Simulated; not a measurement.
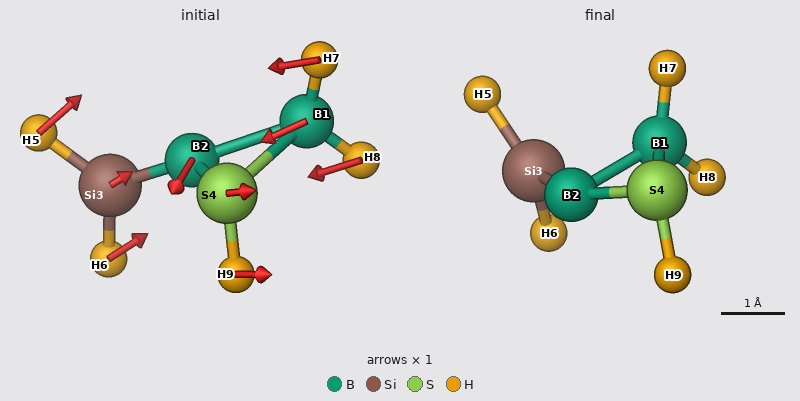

The structure of B$_{2}$SiH$_{5}$S (charge +1) before (left) and after (right) a relaxation, at one scale. The red arrows give the displacements, at their true length.

The picture is a ball-and-stick view, seen at a tilt.

All numbers below come from RKS PBE-D4/def2-SVP.

The input:
```yaml
crystal:
  periodic: [false, false, false]
  atoms:
    - {symbol: B, position_ang: [0.797469, -1.482691, 0.098698]}
    - {symbol: B, position_ang: [0.151026, 0.350057, -0.153661]}
    - {symbol: Si, position_ang: [-0.402823, 1.616169, -1.006099]}
    - {symbol: S, position_ang: [-0.033015, -0.093995, 1.708738]}
    - {symbol: H, position_ang: [0.434850, 2.740930, -1.228852]}
    - {symbol: H, position_ang: [-1.711003, 1.618435, -1.558422]}
    - {symbol: H, position_ang: [1.867547, -1.674722, 0.473607]}
    - {symbol: H, position_ang: [0.095299, -2.365041, -0.126949]}
    - {symbol: H, position_ang: [-1.377467, -0.228560, 1.628245]}
basis:
  gaussian: {orbitals: def2-SVP}
total_charge: 1
hamiltonian: {xc: pbe, dispersion: d4}
relax: {f_tol: 0.03, max_steps: 250}
```

Launched with:
```bash
dft run in.yaml --threads 2 --pin off --events-out ev --progress --plain --max-ram 4352MiB
```

Summarise the run.

Answer. The atom that moves furthest after the best rigid fit is B2 (1.07 Å). By element the largest moves are B 1.07 Å, H 1.03 Å, S 0.54 Å, Si 0.44 Å. Some distances before and after: B1–Si3 3.502 → 2.297 Å, B1–S4 2.283 → 2.022 Å, B2–Si3 1.624 → 1.864 Å, B1–B2 1.960 → 1.793 Å. Among the angles between lasting bonds that change: B1–B2–Si3 155.4° → 77.8°, Si3–B2–S4 131.0° → 146.4°, H5–Si3–H6 118.8° → 122.5°. The energy falls by 234.5 kJ/mol in 20 accepted moves (22 points after the start). The largest force component goes from 9.7 to 0.0091 eV/Å. The line search rejected the trial steps at points 14, 17 of the run, counted from 0. Cost: 39 s on 2 threads of Intel Xeon Platinum 8259CL @ 2.50GHz, on a shared host.
